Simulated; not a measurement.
# Dielectric response of BaF2 (110) films, part 2 of 4

Aim: the electronic and static ε of fluorite BaF2 (110) from films of several thicknesses in a field.

Plane-wave DFT, PBEsol, built-in PAW.

So far. Step 2 (Relaxing the slab, 12 atoms, units 4): The gap is 5.76 eV, with the valence edge 6.53 eV and the conduction edge 0.76 eV under the upper vacuum level.

### Step 3. Single point, 12 atoms, units 4, field 0.1 V/Å

A sawtooth potential applies the field, turning back in the middle of the vacuum. With the dipole correction the typed value is the field outside the slab. The induced dipole is small, so the SCF threshold is tight.

The input, input.yaml:

```yaml
crystal:
  lattice:
    - [4.38406204, 0.0, 0.0]
    - [0.0, 6.2, 0.0]
    - [0.0, 0.0, 24.576093065]
  atoms:
    - { symbol: Ba, position: [0.5, 0.5, 0.3759340283] }
    - { symbol: F, position: [0.0, 0.729312581, 0.3716040115] }
    - { symbol: F, position: [0.0, 0.270687419, 0.3716040115] }
    - { symbol: Ba, position: [0.0, 0.0, 0.4519050593] }
    - { symbol: F, position: [0.5, 0.2493797742, 0.4573063208] }
    - { symbol: F, position: [0.5, 0.7506202258, 0.4573063208] }
    - { symbol: Ba, position: [0.5, 0.5, 0.5480949417] }
    - { symbol: F, position: [0.0, 0.7493797751, 0.5426936792] }
    - { symbol: F, position: [0.0, 0.2506202249, 0.5426936792] }
    - { symbol: Ba, position: [0.0, 0.0, 0.6240659722] }
    - { symbol: F, position: [0.5, 0.2293125811, 0.6283959878] }
    - { symbol: F, position: [0.5, 0.7706874189, 0.6283959878] }
kpoints:
  mp_grid: { grid: [6, 4, 1] }
hamiltonian:
  xc: pbesol
scf:
  occupations: { method: fixed }
  convergence: { dr2_threshold: 1.0e-10 }
efield:
  axis: 3
  dipole_correction: true
  ramp_position: 0.97
  ramp_width: 0.06
  amplitude: 0.1
output:
  write_potential: true
  write_density: true
  volumetric_format: npy
```

Launch:

```console
$ dft run input.yaml --threads 4 --pin off --max-ram 8192MiB --backend cpu --events-out ev --progress --plain --runs-dir out
```

Numbers of over 12 decimals in the logs are rounded to 6 here.

What it wrote:

```text
[...]
Crystal: 12 atoms, lattice volume = 668.007 Å³
Basis set: ecut = 420 eV, 13069 PW (Γ)
Bands: 60, of which v1, the nominal top of the filled ones, is band 48 counted from 1 (47 counted from 0)
Symmetry: 4 space group operations
k-points: 12 of 24
[...]
SCF iter   1: F=—  HF=-29884.799598 eV  |F-HF|=—  |Δ(HF+E_count)|=         —  Δρ=5.56e-2  dr2=2.46e1  ethr=3.10e-3  p=0.141 e·Å  D=3.83e-2 V/Å  ΔV_dip=-0.94 eV  dr2_dipole=2.42e-3  V_vac-E_F(+/−)=14.17/12.87 eV  ⟨swp⟩=6.6  Hψ=2716  notcnv=0  defer=119
[...]
SCF iter  13: F=-29876.978168 eV  HF=-29876.978168 eV  |F-HF|=2.91e-11  |Δ(HF+E_count)|=  8.73e-11  Δρ=5.50e-8  dr2=8.54e-12  ethr=1.00e-12  p=0.078 e·Å  D=2.12e-2 V/Å  ΔV_dip=-0.52 eV  dr2_dipole=3.29e-15  V_vac-E_F(+/−)=7.24/5.52 eV  ⟨swp⟩=23.6  Hψ=4137  notcnv=0
SCF 1 converged in 13 iterations: F = -29876.978168 eV  dr2 = 8.54e-12
[...]
SCF converged after 13 iterations
[...]
Free energy (F): -29876.978168 eV
[...]
Internal energy: -29876.978168 eV  (E = F + TS)
E sigma→0 (E₀):  -29876.978168 eV
Fermi energy:    -2.914416 eV
Dipole field:    D = 0.021207 V/Å  (p = 0.078288 e·Å, saw-weighted, corrected)
Work function:   not extracted (applied field tilts the vacuum); planar V_es + V_field profile in the machine report
[...]
--- Band table (eV; the first three rows and the last of 12) ---
  k-point 0: bands = [... 44 lower, -3.1948, -3.1405, -3.0416, -2.9162, 2.4923, 3.0880, 3.3488, 3.9941, ... 8 higher]
  k-point 1: bands = [... 44 lower, -3.2451, -3.1927, -3.0091, -2.9934, 2.7397, 3.3512, 3.6046, 4.1115, ... 8 higher]
  k-point 2: bands = [... 44 lower, -3.2489, -3.2294, -3.0425, -2.9809, 3.2223, 3.6588, 3.8079, 4.2672, ... 8 higher]
  k-point 11: bands = [... 44 lower, -3.2503, -3.2191, -3.2127, -3.1149, 4.2563, 4.2627, 4.4958, 4.7604, ... 8 higher]
```

Run time: 9.9 s. Hardware: 4 threads of Intel Xeon 6975P-C (Granite Rapids), shared host; peak memory 1.4 GiB.

Numbers from this step:

```
gap on the k-mesh       : 5.407 eV
dipole along the normal : 0.07829 e·Å
```

The dipole is 0.0783 e·Å, and the gap on the mesh 5.407 eV.

### Step 4. Atoms held, 12 atoms, units 4, field -0.1 V/Å

input.yaml: that of step 3 with these lines changed.

```diff
@@ -30,3 +30,3 @@
   ramp_width: 0.06
-  amplitude: 0.1
+  amplitude: -0.1
 output:
```

What it wrote:

```text
[...]
Crystal: 12 atoms, lattice volume = 668.007 Å³
Basis set: ecut = 420 eV, 13069 PW (Γ)
Bands: 60, of which v1, the nominal top of the filled ones, is band 48 counted from 1 (47 counted from 0)
Symmetry: 4 space group operations
k-points: 12 of 24
[...]
k-point 0: bands = [... 44 lower, -3.1948, -3.1405, -3.0416, -2.9162, 2.4925, 3.0880, 3.3489, 3.9941, ... 8 higher]
  k-point 1: bands = [... 44 lower, -3.2451, -3.1927, -3.0091, -2.9934, 2.7399, 3.3512, 3.6048, 4.1114, ... 8 higher]
  k-point 2: bands = [... 44 lower, -3.2489, -3.2293, -3.0425, -2.9809, 3.2229, 3.6582, 3.8075, 4.2675, ... 8 higher]
  k-point 11: bands = [... 44 lower, -3.2503, -3.2191, -3.2127, -3.1149, 4.2563, 4.2626, 4.4962, 4.7606, ... 8 higher]
[key lines of the parts left out:]
SCF converged after 13 iterations
Free energy (F): -29876.978168 eV
Fermi energy:    -2.914404 eV
Dipole field:    D = -0.021207 V/Å  (p = -0.078289 e·Å, saw-weighted, corrected)
```

Wall time 13 s (4 threads); peak memory 1.4 GiB; 47 s of CPU time.

The dipole is -0.0783 e·Å, and the gap on the mesh 5.407 eV.

### Step 5. Response with the atoms held, 12 atoms, units 4

This step: plane-wave DFT, PBEsol, built-in PAW; response to a field along the normal, atoms held.

The two fields give this film's response with the atoms held: the electronic part.

Numbers from this step:

```yaml
equivalent_conductor_thickness_p_eps_0ae: 5.212 Å
distance_between_the_outer_atoms: 6.311 Å
thickness: 8.768 Å
```

Local field over the applied field, running mean. From the potentials at -0.1 and 0.1 V/Å; running mean over 2.192 Å, taken twice. Table of local field over applied field by z:

```
z (Å)  local field over applied field
    5                           0.998
    6                           0.984
    7                           0.897
    8                           0.694
    9                           0.483
   10                           0.391
   11                           0.400
   12                           0.425
   13                           0.417
   14                           0.391
   15                           0.413
   16                           0.562
   17                           0.791
   18                           0.948
   19                           0.994
   20                           0.999
```

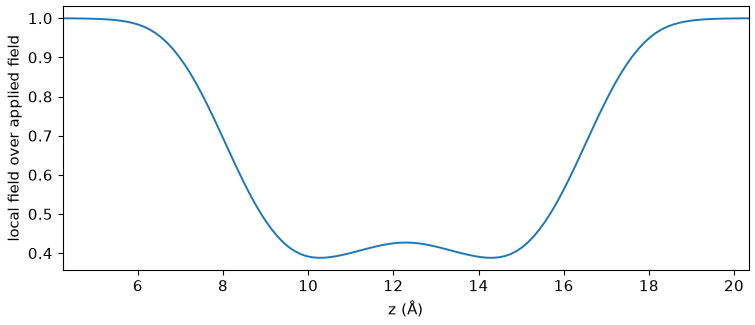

Local field over applied field, plotted against z.

The induced electron density oscillates, so the rows of the table below give means over windows of 2.05 Å about each position, cut where the curve ends. Its maxima inside the range that stand out by 2 % of the span (Å: e/Å³ per V/Å): 8.3: 0.00330, 9.1: 5.6e-4, 10.6: 0.00155, 11.3: -2.3e-4, 12.7: 0.00226, 13.4: 4.2e-4, 14.7: 0.00164, 15.6: -2.6e-4. Its minima: 9.0: 2.6e-4, 9.8: -0.00164, 11.2: -4.2e-4, 11.9: -0.00226, 13.2: 2.3e-4, 13.9: -0.00155, 15.4: -5.6e-4, 16.2: -0.00330.

Electrons, planar mean, per unit field. Table of induced electron density by z; means over each step:

```
z (Å)  induced electron density (e/Å³ per V/Å)
 5.26                                   1.3e-5
 7.31                                  0.00113
 9.36                                   3.6e-4
11.41                                  -3.1e-4
13.46                                   2.7e-4
15.51                                  -7.5e-4
17.56                                  -7.1e-4
19.61                                  -7.6e-6
```

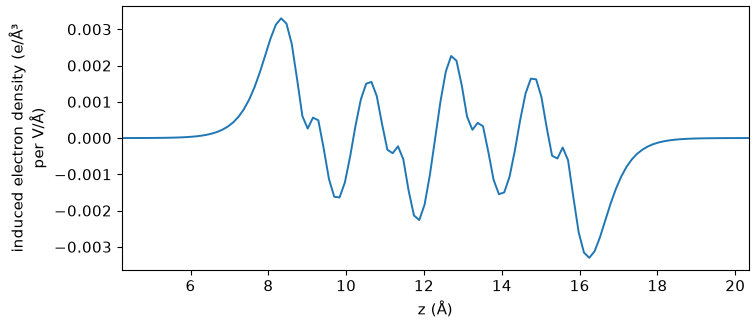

Induced electron density against z.

By hand: between -0.1 and 0.1 V/Å the dipole changes by 0.1566 e·Å, a slope of 0.7829 e·Å²/V. A perfect conductor of thickness t has p = ε₀AEt, so t = 180.95 × 0.7829 / 27.181 = 5.21 Å (e/ε₀ = 180.95 V·Å, A in Å²).

The induced dipole is that of a conductor 5.21 Å thick.

### Step 6. Field on, atoms free, 12 atoms, field 0.05 V/Å

This step: plane-wave DFT, PBEsol, built-in PAW.

Now the atoms may follow the field. A weak field makes forces of meV/Å to tens of meV/Å, so the force tolerance is set well below the usual one.

input.yaml: that of step 4 with these lines changed.

```diff
@@ -30,3 +30,6 @@
   ramp_width: 0.06
-  amplitude: -0.1
+  amplitude: 0.05
+relax:
+  f_tol: 0.0006
+  max_steps: 70
 output:
```

What it wrote:

```text
[...]
Crystal: 12 atoms, lattice volume = 668.007 Å³
Basis set: ecut = 420 eV, 13069 PW (Γ), exchange–correlation on 60×90×360 points (8 copies of the dense FFT grid, shifted against one another)
Bands: 60, of which v1, the nominal top of the filled ones, is band 48 counted from 1 (47 counted from 0)
Symmetry: 4 space group operations
k-points: 12 of 24
[...]
SCF iter   1: F=—  HF=-29884.794205 eV  |F-HF|=—  |Δ(HF+E_count)|=         —  Δρ=5.56e-2  dr2=2.46e1  ethr=3.10e-3  p=0.071 e·Å  D=1.91e-2 V/Å  ΔV_dip=-0.47 eV  dr2_dipole=6.05e-4  V_vac-E_F(+/−)=13.87/13.22 eV  ⟨swp⟩=6.8  Hψ=2685  notcnv=0  defer=118
[...]
SCF iter  13: F=-29876.975029 eV  HF=-29876.975029 eV  |F-HF|=2.55e-11  |Δ(HF+E_count)|=  1.60e-10  Δρ=5.31e-8  dr2=7.93e-12  ethr=1.00e-12  p=0.039 e·Å  D=1.06e-2 V/Å  ΔV_dip=-0.26 eV  dr2_dipole=5.07e-16  V_vac-E_F(+/−)=6.89/6.03 eV  ⟨swp⟩=6.0  Hψ=3390  notcnv=0
SCF 1 converged in 13 iterations: F = -29876.975029 eV  dr2 = 7.93e-12
[...]
relax step   1: F+E_penalty+E_count = -29876.97502942 eV  Δ(F+E_penalty+E_count) = +0.000e0 eV  max|allowed force component| = 5.489e-2 eV/Å  Δτ_max = 0.0000 Å  (13 SCF iters, accepted)
[...]
SCF iter   9: F=-29876.971400 eV  HF=-29876.971400 eV  |F-HF|=8.00e-11  |Δ(HF+E_count)|=  4.62e-10  Δρ=1.38e-7  dr2=8.55e-11  ethr=1.00e-12  p=0.119 e·Å  D=3.23e-2 V/Å  ΔV_dip=-0.79 eV  dr2_dipole=7.22e-13  V_vac-E_F(+/−)=6.56/6.23 eV  ⟨swp⟩=6.2  Hψ=3652  notcnv=0
SCF 2 converged in 9 iterations: F = -29876.971400 eV  dr2 = 8.55e-11
[...]
relax step   2: F+E_penalty+E_count = -29876.97140015 eV  Δ(F+E_penalty+E_count) = +3.629e-3 eV  max|allowed force component| = 1.482e-1 eV/Å  Δτ_max = 0.0171 Å  (9 SCF iters, rejected (line search))
SCF iter   1: F=—  HF=-29876.977855 eV  |F-HF|=—  |Δ(HF+E_count)|=         —  Δρ=3.35e-4  dr2=4.09e-3  ethr=4.40e-5  p=0.119 e·Å  D=3.23e-2 V/Å  ΔV_dip=-0.79 eV  dr2_dipole=2.11e-3  V_vac-E_F(+/−)=6.58/6.25 eV  ⟨swp⟩=5.3  Hψ=1434  notcnv=0  defer=120
[...]
SCF iter   9: F=-29876.975562 eV  HF=-29876.975562 eV  |F-HF|=4.00e-11  |Δ(HF+E_count)|=  6.08e-10  Δρ=8.98e-8  dr2=3.87e-11  ethr=1.00e-12  p=0.060 e·Å  D=1.64e-2 V/Å  ΔV_dip=-0.40 eV  dr2_dipole=3.36e-14  V_vac-E_F(+/−)=6.87/6.15 eV  ⟨swp⟩=6.0  Hψ=3626  notcnv=0
SCF 3 converged in 9 iterations: F = -29876.975562 eV  dr2 = 3.87e-11
relax step   3: F+E_penalty+E_count = -29876.97556208 eV  Δ(F+E_penalty+E_count) = -5.327e-4 eV  max|allowed force component| = 5.394e-4 eV/Å  Δτ_max = 0.0045 Å  (9 SCF iters, accepted)
NSCF: frozen V_eff on 12 k-points
the band table was solved once a step of the walk had ended and its energy, with any forces and stress, was formed, with the checks that follow a solve (4471 applications of the Hamiltonian). They found nothing against the state; the energy, forces and stress were not computed again (output.eigenvalues in the input reference)
[...]
SCF converged after 9 iterations
[...]
Free energy (F): -29876.975562 eV
[...]
Internal energy: -29876.975562 eV  (E = F + TS)
E sigma→0 (E₀):  -29876.975562 eV
Fermi energy:    -3.025701 eV
Dipole field:    D = 0.016373 V/Å  (p = 0.060443 e·Å, saw-weighted, corrected)
Work function:   not extracted (applied field tilts the vacuum); planar V_es + V_field profile in the machine report
[...]
--- Forces (eV/Å), atoms counted from 1 ---
  atom   1  Ba     0.00000000    -0.00000000    -0.00010827
  atom   2  F      0.00000000     0.00006706    -0.00019920
  atom   3  F      0.00000000    -0.00006706    -0.00019920
  atom   4  Ba     0.00000000    -0.00000000    -0.00053966
  atom   5  F      0.00000000    -0.00037031     0.00008187
  atom   6  F      0.00000000     0.00037031     0.00008187
  atom   7  Ba     0.00000000     0.00000000     0.00002667
  atom   8  F      0.00000000     0.00018065     0.00031468
  atom   9  F      0.00000000    -0.00018065     0.00031468
  atom  10  Ba     0.00000000    -0.00000000    -0.00015796
  atom  11  F      0.00000000    -0.00010256     0.00019073
  atom  12  F      0.00000000     0.00010256     0.00019073
  max |Σ_I F_I| component: 3.07e-6 eV/Å
--- Band table (eV; the first three rows and the last of 12) ---
  k-point 0: bands = [... 44 lower, -3.1815, -3.1526, -3.0561, -3.0257, 2.6968, 2.9206, 3.5795, 4.0381, ... 8 higher]
  k-point 1: bands = [... 44 lower, -3.1482, -3.1247, -3.1198, -3.0976, 2.9605, 3.1586, 3.8502, 4.1956, ... 8 higher]
  k-point 2: bands = [... 44 lower, -3.1604, -3.1363, -3.1199, -3.0915, 3.4424, 3.6035, 3.8982, 4.0716, ... 8 higher]
  k-point 11: bands = [... 44 lower, -3.3301, -3.3275, -3.2317, -3.2090, 4.2866, 4.2938, 4.6751, 4.7735, ... 8 higher]
--- Relaxed structure (3 steps of the walk, 2 accepted, 0 SCFs on fresh bases) ---
  F+E_penalty+E_count = -29876.97556208 eV   max|allowed force component| = 5.394e-4 eV/Å
  atoms:
    - { symbol: Ba, position: [0.5, 0.500000, 0.376117] }
    - { symbol: F, position: [0, 0.729389, 0.371485] }
    - { symbol: F, position: [0, 0.270611, 0.371485] }
    - { symbol: Ba, position: [0, 0, 0.452015] }
    - { symbol: F, position: [0.5, 0.249241, 0.457295] }
    - { symbol: F, position: [0.5, 0.750759, 0.457295] }
    - { symbol: Ba, position: [0.5, 0.500000, 0.548222] }
    - { symbol: F, position: [0, 0.749461, 0.542669] }
    - { symbol: F, position: [0, 0.250539, 0.542669] }
    - { symbol: Ba, position: [0, 0, 0.624219] }
    - { symbol: F, position: [0.5, 0.229203, 0.628264] }
    - { symbol: F, position: [0.5, 0.770797, 0.628264] }
```

It took 23 s on 4 threads; peak memory 1.3 GiB.

No atom moved by 0.005 Å in the relaxation.

This step gave:

- gap on the k-mesh: 5.722 eV
- dipole along the normal: 0.06044 e·Å

The relaxation took 3 steps and lowered the energy by 5.3e-4 eV; the largest force on the free atoms ends at 5.4e-4 eV/Å.

The dipole is 0.0604 e·Å, and the gap on the mesh 5.722 eV.

### Step 7. Field on, atoms free, 12 atoms, field -0.05 V/Å

The opposite sign, again from the field-free geometry; the difference of the two cancels what relaxes without a field.

input.yaml: that of step 6 with these lines changed.

```diff
@@ -30,3 +30,3 @@
   ramp_width: 0.06
-  amplitude: 0.05
+  amplitude: -0.05
 relax:
```

What it wrote:

```text
[...]
Crystal: 12 atoms, lattice volume = 668.007 Å³
Basis set: ecut = 420 eV, 13069 PW (Γ), exchange–correlation on 60×90×360 points (8 copies of the dense FFT grid, shifted against one another)
Bands: 60, of which v1, the nominal top of the filled ones, is band 48 counted from 1 (47 counted from 0)
Symmetry: 4 space group operations
k-points: 12 of 24
[...]
- { symbol: Ba, position: [0.0, 0, 0.451778] }
    - { symbol: F, position: [0.5, 0.249461, 0.457331] }
    - { symbol: F, position: [0.5, 0.750539, 0.457331] }
    - { symbol: Ba, position: [0.5, 0.500000, 0.547985] }
    - { symbol: F, position: [0.0, 0.749241, 0.542705] }
    - { symbol: F, position: [0.0, 0.250759, 0.542705] }
    - { symbol: Ba, position: [0.0, 0, 0.623883] }
    - { symbol: F, position: [0.5, 0.229389, 0.628515] }
    - { symbol: F, position: [0.5, 0.770611, 0.628515] }
[key lines of the parts left out:]
SCF converged after 9 iterations
Free energy (F): -29876.975562 eV
Fermi energy:    -3.025701 eV
Dipole field:    D = -0.016373 V/Å  (p = -0.060443 e·Å, saw-weighted, corrected)
```

It took 26 s on 4 threads; peak memory 1.3 GiB.

Hardly anything moved in the relaxation; the energy changed by under 0.2 meV an atom.

The relaxation took 3 steps and lowered the energy by 5.3e-4 eV; the largest force on the free atoms ends at 5.4e-4 eV/Å.

The dipole is -0.0604 e·Å, and the gap on the mesh 5.722 eV.

### Step 8. Response with the atoms relaxed, 12 atoms, units 4

This step: plane-wave DFT, PBEsol, built-in PAW; response to a field along the normal, atoms relaxed.

The two relaxed runs give the static response.

This step gave:

```yaml
equivalent_conductor_thickness_p_eps_0ae: 8.048 Å
```

Local field over the applied field, running mean. From the potentials at -0.05 and 0.05 V/Å; running mean over 2.192 Å, taken twice. Local field over applied field against z:

```
z (Å)  local field over applied field
    5                           0.999
    6                           0.994
    7                           0.864
    8                           0.535
    9                           0.155
   10                         -0.0563
   11                          0.0801
   12                           0.257
   13                           0.178
   14                          0.0250
   15                         -0.0138
   16                           0.273
   17                           0.717
   18                           0.947
   19                           0.996
   20                           1.000
```

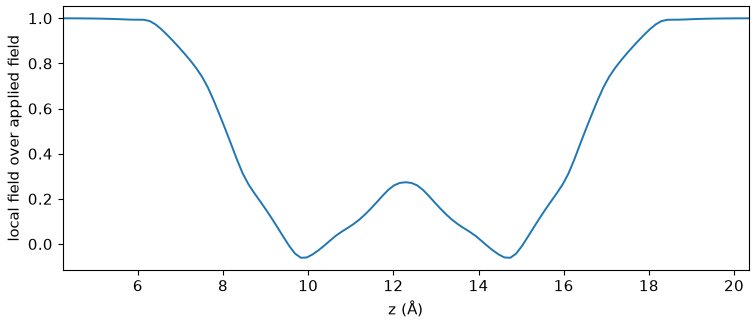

Local field over applied field against z.

The induced dipole is that of a conductor 8.05 Å thick.

### Step 9. Relaxation, 18 atoms, units 6

This step: plane-wave DFT, PBEsol, built-in PAW.

System of this step: BaF2 (110), 6 units. The cell holds 18 atoms: 6 Ba and 12 F. Its edges and angles: a = 4.384 Å, b = 6.200 Å, c = 28.960 Å, α = 90.0°, β = 90.0°, γ = 90.0°. It derives from BaF2 (fluorite BaF2). Vacuum lies along c.

The next thickness, treated alike, so that differences show the interior and the faces cancel.

The input, input.yaml:

```yaml
crystal:
  lattice:
    - [4.38406204, 0.0, 0.0]
    - [0.0, 6.2, 0.0]
    - [0.0, 0.0, 28.9601551084]
  atoms:
    - { symbol: Ba, position: [0.5, 0.5, 0.3107718162] }
    - { symbol: F, position: [0.0, 0.75, 0.3107718162] }
    - { symbol: F, position: [0.0, 0.25, 0.3107718162] }
    - { symbol: Ba, position: [0.0, 0.0, 0.3864630897] }
    - { symbol: F, position: [0.5, 0.25, 0.3864630897] }
    - { symbol: F, position: [0.5, 0.75, 0.3864630897] }
    - { symbol: Ba, position: [0.5, 0.5, 0.4621543632] }
    - { symbol: F, position: [0.0, 0.75, 0.4621543632] }
    - { symbol: F, position: [0.0, 0.25, 0.4621543632] }
    - { symbol: Ba, position: [0.0, 0.0, 0.5378456368] }
    - { symbol: F, position: [0.5, 0.25, 0.5378456368] }
    - { symbol: F, position: [0.5, 0.75, 0.5378456368] }
    - { symbol: Ba, position: [0.5, 0.5, 0.6135369103] }
    - { symbol: F, position: [0.0, 0.75, 0.6135369103] }
    - { symbol: F, position: [0.0, 0.25, 0.6135369103] }
    - { symbol: Ba, position: [0.0, 0.0, 0.6892281838] }
    - { symbol: F, position: [0.5, 0.25, 0.6892281838] }
    - { symbol: F, position: [0.5, 0.75, 0.6892281838] }
kpoints:
  mp_grid: { grid: [6, 4, 1] }
hamiltonian:
  xc: pbesol
scf:
  occupations: { method: fixed }
  convergence: { dr2_threshold: 1.0e-09 }
efield:
  axis: 3
  dipole_correction: true
  ramp_position: 0.97
  ramp_width: 0.06
relax:
  f_tol: 0.003
  max_steps: 100
output:
  eigenvalues: true
  write_potential: true
  write_density: true
  volumetric_format: npy
  elf: true
```

What it wrote:

```text
[...]
Crystal: 18 atoms, lattice volume = 787.171 Å³
Basis set: ecut = 420 eV, 15419 PW (Γ), exchange–correlation on 60×90×400 points (8 copies of the dense FFT grid, shifted against one another)
Bands: 90, of which v1, the nominal top of the filled ones, is band 72 counted from 1 (71 counted from 0)
Symmetry: 4 space group operations
k-points: 12 of 24
[...]
- { symbol: F, position: [0.500000, 0.751852, 0.537705] }
    - { symbol: Ba, position: [0.500000, 0.5, 0.614189] }
    - { symbol: F, position: [1.0323013529469778e-18, 0.749480, 0.610833] }
    - { symbol: F, position: [9.506802575288358e-19, 0.250520, 0.610833] }
    - { symbol: Ba, position: [3.3589583406709044e-18, 0, 0.680068] }
    - { symbol: F, position: [0.500000, 0.229333, 0.682999] }
    - { symbol: F, position: [0.500000, 0.770667, 0.682999] }
[key lines of the parts left out:]
SCF converged after 7 iterations
Free energy (F): -44816.183365 eV
Fermi energy:    -2.017202 eV
Dipole field:    D = 0.000000 V/Å  (p = 0.000000 e·Å, saw-weighted, corrected)
Work function:   Φ+ = 6.4609 eV   Φ− = 6.4609 eV
```

Run time: 94 s. Hardware: 4 threads; peak memory 2 GiB.

Relaxation path:

```
step  energy less that of the first step (eV)  largest force component (eV/Å)
   1                                   0.0000                          0.8972
   2                                  -0.2660                          0.5980
   3                                  -0.3974                          0.0580
   4                                  -0.3999                          0.0396
   5                                  -0.4000                          0.0340
   6                                  -0.4003                          0.0009
```

The run keeps the 4 symmetry operations that it works with, so distortions that break them were not tested.

The atoms that moved most (Å):

```
atom     dx      dy      dz  length
 Ba1  0.000   0.000   0.265   0.265
Ba16  0.000   0.000  -0.265   0.265
 F18  0.000   0.128  -0.180   0.221
 F17  0.000  -0.128  -0.180   0.221
  F3  0.000   0.128   0.180   0.221
  F2  0.000  -0.128   0.180   0.221
 F15  0.000   0.003  -0.078   0.078
 F14  0.000  -0.003  -0.078   0.078
```

The relaxation took 6 steps and lowered the energy by 0.40 eV; the largest force on the free atoms ends at 9.1e-4 eV/Å.

The gap is 5.75 eV, with the valence edge 6.46 eV and the conduction edge 0.71 eV under the upper vacuum level.

(Continued in part 3 of 4.)

[Logs are printed without paths, hosts, clocks, repeated set-up lines and the standing remarks that a program may print on its own settings, such as how far it seeks lower states.]

[Hosts, paths, dates, database ids (printed as entryN), source tags and the programs' standing remarks are cut or masked in the printed files.]

[Maps of the electrostatic potential energy from the program leave out the sawtooth potential of an applied field or a dipole correction, so their vacuum need not be flat; planar profiles and work functions include it.]
